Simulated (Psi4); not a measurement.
**GeNH4O: property calculation**

- system: GeNH4O, multiplicity 2, SMILES [NH][GeH2][OH]
- method: SCAN/6-31G*, UKS (Psi4 1.11)

The geometry comes from this level: PBE0-D4/def2-TZVP.

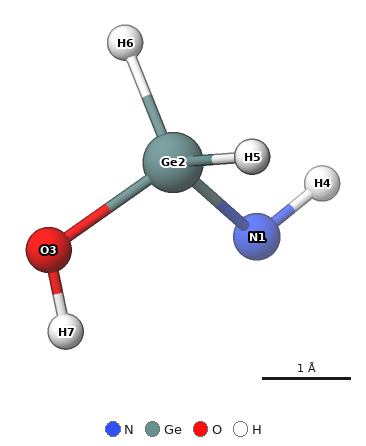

**Figure 1.** The structure as given in the input (ball-and-stick view, seen at a tilt; atoms are numbered from 1 in the order of the input). Sticks mark near contacts. Bond lengths as drawn: Ge–H 1.54 Å, Ge–N 1.86 Å, Ge–O 1.77 Å, H–N 1.03 Å and H–O 0.96 Å.

## The input (geh4no.py)
```python
import psi4

psi4.set_memory(1600000000)
psi4.set_num_threads(1)
psi4.core.set_output_file('output.dat', False)

geom = psi4.geometry("""
0 2
N     -1.180000    -0.629600    -0.704300
Ge     0.091800     0.357900     0.227300
O      1.488100    -0.708500     0.454200
H     -2.073700    -0.127300    -0.724700
H      0.468500     1.575300    -0.644200
H     -0.348300     0.758200     1.642900
H      1.614800    -1.294000    -0.296700
symmetry c1
""")

options = {'basis': '6-31G*', 'reference': 'uks', 'puream': True, 'scf_type': 'pk', 'dft_radial_points': 99, 'dft_spherical_points': 590, 'd_convergence': 1e-08, 'e_convergence': 1e-08, 'maxiter': 100}
psi4.set_options(options)

result, w = psi4.energy("scan", molecule=geom, return_wfn=True)
psi4.oeprop(w, "DIPOLE", "QUADRUPOLE", "MULLIKEN_CHARGES", "LOWDIN_CHARGES")
print('E =', round(result, 9))
```

Command:
```bash
python geh4no.py
```

## What the program printed
```
=> Loading Basis Set <=

    Name: 6-31G*
    Role: ORBITAL
    Keyword: BASIS

         ---------------------------------------------------------
                                   SCF
                              UKS Reference
                        1 Threads,   1525 MiB Core
         ---------------------------------------------------------

  ==> Geometry <==

    Molecular point group: c1
    Full point group: C1

    Geometry (in Angstrom), charge = 0, multiplicity = 2:

       Center              X                  Y                   Z               Mass
    ------------   -----------------  -----------------  -----------------  -----------------
         N           -1.307123294075    -0.696547326374    -0.835674432494    14.003074004430
         GE          -0.035323294075     0.290952673626     0.095925567506    73.921177761000
         O            1.360976705925    -0.775447326374     0.322825567506    15.994914619570
         H           -2.200823294075    -0.194247326374    -0.856074432494     1.007825032230
         H            0.341376705925     1.508352673626    -0.775574432494     1.007825032230
         H           -0.475423294075     0.691252673626     1.511525567506     1.007825032230
         H            1.487676705925    -1.360947326374    -0.428074432494     1.007825032230

  Running in c1 symmetry.

  Rotational constants: A =      0.49768  B =      0.22753  C =      0.16714 [cm^-1]
  Rotational constants: A =  14920.16182  B =   6821.27527  C =   5010.87416 [MHz]
  Nuclear repulsion =  203.948557582351270

  Charge       = 0
  Multiplicity = 2
  Electrons    = 51
  Nalpha       = 26
  Nbeta        = 25

  ==> Algorithm <==

  SCF Algorithm Type is PK.
  DIIS enabled.
  MOM disabled.
  Fractional occupation disabled.
  Guess Type is SAD.
  Energy threshold   = 1.00e-08
  Density threshold  = 1.00e-08
  Integral threshold = 1.00e-12

  ==> Primary Basis <==

  Basis Set: 6-31G*
    Blend: 6-31G*
    Number of shells: 32
    Number of basis functions: 68
    Number of Cartesian functions: 73
    Spherical Harmonics?: true
    Max angular momentum: 2

  ==> DFT Potential <==

   => LibXC <=

    Version 7.1.2

   => Composite Functional: SCAN <=

    Deriv               =              1
    GGA                 =           TRUE
    Meta                =           TRUE

    Exchange Hybrid     =          FALSE
    MP2 Hybrid          =          FALSE

   => Exchange Functionals <=

    1.0000   XC_MGGA_X_SCAN

   => Correlation Functionals <=

    1.0000   XC_MGGA_C_SCAN

   => LibXC Density Thresholds  <==

    XC_MGGA_C_SCAN:  1.00E-15
    XC_MGGA_X_SCAN:  1.00E-15

   => Molecular Quadrature <=

    Radial Scheme          =       TREUTLER
    Pruning Scheme         =           NONE
    Nuclear Scheme         =       TREUTLER

    Blocking Scheme        =         OCTREE
    BS radius alpha        =              1
    Pruning alpha          =              1
    Radial Points          =             99
    Spherical Points       =            590
    Total Points           =         391458
    Total Blocks           =           2859
    Max Points             =            256
    Max Functions          =             67
    Weights Tolerance      =       1.00E-15

  ==> Integral Setup <==

  Using in-core PK algorithm.
   Calculation information:
      Number of atoms:                   7
      Number of AO shells:              32
      Number of primitives:             89
      Number of atomic orbitals:        73
      Number of basis functions:        68

      Integral cutoff                 1.00e-12
      Number of threads:                 1

  Performing in-core PK
  Using 5506062 doubles for integral storage.
  We computed 133162 shell quartets total.
  Whereas there are 139656 unique shell quartets.

  ==> DiskJK: Disk-Based J/K Matrices <==

    J tasked:                  Yes
    K tasked:                   No
    wK tasked:                  No
    Memory [MiB]:              163
    Schwarz Cutoff:          1E-12

  Cached 50.0% of DFT collocation blocks in 0.753 [GiB].

  Minimum eigenvalue in the overlap matrix is 3.0668058028E-02.
  Reciprocal condition number of the overlap matrix is 7.8729175617E-03.
    Using symmetric orthogonalization.

  ==> Pre-Iterations <==

  SCF Guess: Superposition of Atomic Densities via on-the-fly atomic UHF (no occupation information).

   -------------------------
    Irrep   Nso     Nmo
   -------------------------
     A         68      68
   -------------------------
    Total      68      68
   -------------------------

  ==> Iterations <==

                        Total Energy        Delta E     RMS |[F,P]|

   @UKS iter SAD: -2205.69742698664550   -2.20570e+03   0.00000e+00
   @UKS iter   1: -2207.61478926443033   -1.91736e+00   4.08919e-02 DIIS/ADIIS
   @UKS iter   2: -2203.28543707618837    4.32935e+00   8.81277e-02 DIIS/ADIIS
   @UKS iter   3: -2208.96308025862527   -5.67764e+00   1.37105e-02 DIIS/ADIIS
   @UKS iter   4: -2209.08153779682561   -1.18458e-01   4.78662e-03 DIIS/ADIIS
   @UKS iter   5: -2209.13114049469459   -4.96027e-02   6.16950e-04 DIIS/ADIIS
   @UKS iter   6: -2209.13167398004271   -5.33485e-04   1.96677e-04 DIIS/ADIIS
   @UKS iter   7: -2209.13175379678842   -7.98167e-05   6.14176e-05 DIIS
   @UKS iter   8: -2209.13176201933402   -8.22255e-06   1.17341e-05 DIIS
   @UKS iter   9: -2209.13176260413138   -5.84797e-07   4.47240e-06 DIIS
   @UKS iter  10: -2209.13176269774340   -9.36120e-08   1.07234e-06 DIIS
   @UKS iter  11: -2209.13176270615531   -8.41192e-09   3.23713e-07 DIIS
   @UKS iter  12: -2209.13176270739041   -1.23509e-09   1.63904e-07 DIIS
   @UKS iter  13: -2209.13176270783288   -4.42469e-10   6.48299e-08 DIIS
   @UKS iter  14: -2209.13176270788199   -4.91127e-11   2.49027e-08 DIIS
   @UKS iter  15: -2209.13176270788881   -6.82121e-12   6.12330e-09 DIIS
  Energy and wave function converged.

  ==> Post-Iterations <==

   Electrons on quadrature grid:
      Nalpha   =   26.0000000210 ; deviation = 2.102e-08
      Nbeta    =   24.9999999198 ; deviation = -8.021e-08
      Ntotal   =   50.9999999408 ; deviation = -5.919e-08

   @Spin Contamination Metric:   5.385120951E-03
   @S^2 Expected:                7.500000000E-01
   @S^2 Observed:                7.553851210E-01
   @S   Expected:                5.000000000E-01
   @S   Observed:                5.000000000E-01

    Orbital Energies [Eh]
    ---------------------

    Alpha Occupied:

       1A   -398.249633     2A    -49.668292     3A    -44.149973
       4A    -44.149743     5A    -44.149615     6A    -18.953865
       7A    -14.202122     8A     -6.205848     9A     -4.352638
      10A     -4.352299    11A     -4.351147    12A     -1.148587
      13A     -1.143464    14A     -1.141893    15A     -1.139940
      16A     -1.139653    17A     -0.941662    18A     -0.803962
      19A     -0.529334    20A     -0.431586    21A     -0.391438
      22A     -0.355628    23A     -0.306725    24A     -0.279818
      25A     -0.269154    26A     -0.254832

    Alpha Virtual:

      27A      0.010440    28A      0.023560    29A      0.061157
      30A      0.098041    31A      0.126008    32A      0.137652
      33A      0.172716    34A      0.196495    35A      0.252915
      36A      0.273715    37A      0.444489    38A      0.459610
      39A      0.560953    40A      0.602718    41A      0.691568
      42A      0.741685    43A      0.809731    44A      0.879894
      45A      0.918622    46A      0.940364    47A      1.001385
      48A      1.034814    49A      1.087022    50A      1.097251
      51A      1.167289    52A      1.233374    53A      1.516733
      54A      1.656366    55A      1.731812    56A      1.761144
      57A      1.802091    58A      1.889626    59A      1.971873
      60A      2.164791    61A      2.247615    62A      2.372764
      63A      2.483174    64A      3.332138    65A      3.382717
      66A      3.437311    67A      3.467432    68A      3.501782

    Beta Occupied:

       1A   -398.249707     2A    -49.668041     3A    -44.149786
       4A    -44.149714     5A    -44.149490     6A    -18.954064
       7A    -14.180559     8A     -6.205525     9A     -4.352507
      10A     -4.351994    11A     -4.350772    12A     -1.148519
      13A     -1.143447    14A     -1.141505    15A     -1.140073
      16A     -1.139534    17A     -0.941793    18A     -0.740941
      19A     -0.526491    20A     -0.427536    21A     -0.379449
      22A     -0.344121    23A     -0.302476    24A     -0.260419
      25A     -0.244570

    Beta Virtual:

      26A     -0.137314    27A      0.011396    28A      0.035578
      29A      0.064556    30A      0.101796    31A      0.140012
      32A      0.143261    33A      0.175344    34A      0.199835
      35A      0.258553    36A      0.276943    37A      0.451024
      38A      0.463277    39A      0.566587    40A      0.606211
      41A      0.694781    42A      0.813219    43A      0.832883
      44A      0.883568    45A      0.925414    46A      0.946108
      47A      1.004095    48A      1.040186    49A      1.094399
      50A      1.104119    51A      1.183358    52A      1.264637
      53A      1.517640    54A      1.714694    55A      1.743229
      56A      1.762870    57A      1.856451    58A      1.894751
      59A      1.984182    60A      2.216690    61A      2.252044
      62A      2.374851    63A      2.483017    64A      3.332360
      65A      3.383091    66A      3.438331    67A      3.468089
      68A      3.502387

    Final Occupation by Irrep:
              A
    DOCC [    25 ]
    SOCC [     1 ]
    NA   [    26 ]
    NB   [    25 ]

  @UKS Final Energy: -2209.13176270788881

   => Energetics <=

    Nuclear Repulsion Energy =            203.9485575823512704
    One-Electron Energy =               -3480.7459718122572667
    Two-Electron Energy =                1163.7911035144766174
    DFT Exchange-Correlation Energy =     -96.1254519924595741
    Empirical Dispersion Energy =           0.0000000000000000
    VV10 Nonlocal Energy =                  0.0000000000000000
    Total Energy =                      -2209.1317627078888108

  UHF NO Occupations:
  HONO-2 :   24  A 1.9995287
  HONO-1 :   25  A 1.9983318
  HONO-0 :   26  A 1.0000000
  LUNO+0 :   27  A 0.0016682
  LUNO+1 :   28  A 0.0004713
  LUNO+2 :   29  A 0.0002696
  LUNO+3 :   30  A 0.0002501

Computation Completed

Properties will be evaluated at   0.000000,   0.000000,   0.000000 [a0]

Properties computed using the SCF density matrix

 Multipole Moments:

 ------------------------------------------------------------------------------------
     Multipole            Electronic (a.u.)      Nuclear  (a.u.)        Total (a.u.)
 ------------------------------------------------------------------------------------

 L = 1.  Multiply by 2.5417464519 to convert [e a0] to [Debye]
 Dipole X            :         -0.0484233           -0.4527557           -0.5011790
 Dipole Y            :          2.6374975           -2.1250228            0.5124747
 Dipole Z            :          1.1357837           -1.4091613           -0.2733776
 Magnitude           :                                                    0.7671675

 ------------------------------------------------------------------------------------

	total time  =         48 seconds =       0.80 minutes

Properties will be evaluated at   0.000000,   0.000000,   0.000000 [a0]
OEProp: No title given, name of density matrix used for the following properties is 'SCF alpha density'

 Multipole Moments:

 ------------------------------------------------------------------------------------
     Multipole            Electronic (a.u.)      Nuclear  (a.u.)        Total (a.u.)
 ------------------------------------------------------------------------------------

 L = 1.  Multiply by 2.5417464519 to convert [e a0] to [Debye]
 Dipole X            :         -0.0484233           -0.4527557           -0.5011790
 Dipole Y            :          2.6374975           -2.1250228            0.5124747
 Dipole Z            :          1.1357837           -1.4091613           -0.2733776
 Magnitude           :                                                    0.7671675

 L = 2.  Multiply by 1.3450342976 to convert [e a0^2] to [Debye ang]
 Quadrupole XX       :       -143.3095563          122.1924035          -21.1171529
 Quadrupole XY       :         11.6560625          -13.6034612           -1.9473987
 Quadrupole XZ       :        -42.3892794           40.4123012           -1.9769782
 Quadrupole YY       :        -78.0413766           55.5606766          -22.4807000
 Quadrupole YZ       :        -12.5289290           12.8163039            0.2873749
 Quadrupole ZZ       :        -57.8710837           35.0642296          -22.8068541
 Traceless XX        :        -50.2355508           51.2533002            1.0177495
 Traceless YY        :         15.0326290          -15.3784266           -0.3457977
 Traceless ZZ        :         35.2029218          -35.8748736           -0.6719518

 ------------------------------------------------------------------------------------
  Mulliken Charges: (a.u.)
   Center  Symbol    Alpha    Beta     Spin     Total
       1     N     4.26492  3.23589  1.02903 -0.50081
       2    GE    15.77420 15.83617 -0.06197  0.38964
       3     O     4.35048  4.35355 -0.00307 -0.70403
       4     H     0.31587  0.35862 -0.04276  0.32551
       5     H     0.51376  0.46742  0.04634  0.01882
       6     H     0.49956  0.46691  0.03265  0.03353
       7     H     0.28122  0.28144 -0.00023  0.43734

   Total alpha = 26.00000, Total beta = 25.00000, Total charge = -0.00000

  Lowdin Charges: (a.u.)
   Center  Symbol    Alpha    Beta     Spin     Total
       1     N     4.17556  3.19575  0.97981 -0.37131
       2    GE    15.87310 15.88182 -0.00871  0.24508
       3     O     4.25238  4.25647 -0.00409 -0.50886
       4     H     0.36412  0.38956 -0.02544  0.24632
       5     H     0.50731  0.47250  0.03481  0.02019
       6     H     0.49772  0.47388  0.02384  0.02840
       7     H     0.32981  0.33001 -0.00021  0.34018

  Total alpha = 26.00000, Total beta = 25.00000, Total charge = -0.00000
```

## Standard output
```
E = -2209.131762708
```

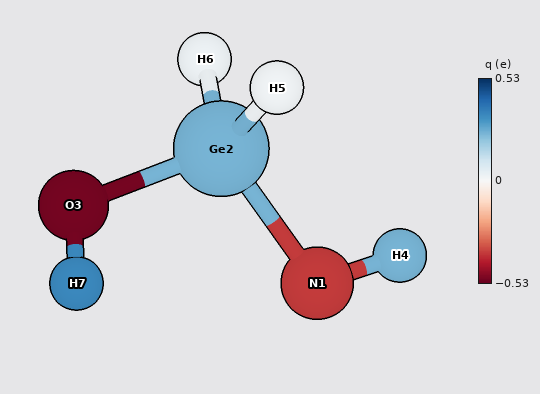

**Figure 2.** Löwdin charges, as the colour of each atom (ball-and-stick view, seen at a tilt; atoms are numbered from 1 in the order of the input). By element: N −0.37, Ge +0.25, O −0.51 and H +0.02 to +0.34 e.

## Results in brief

| quantity | value |
| --- | --- |
| outcome | converged |
| total energy | −2209.131763 hartree |
| basis functions | 68 |
| ⟨S²⟩ | 0.755 |
| dipole moment | 1.95 D |
| hardware | 1 thread of AMD EPYC (Zen 3), 24 GiB of memory available, shared host |
| wall time | 49 s |
| peak memory | 1.1 GiB |
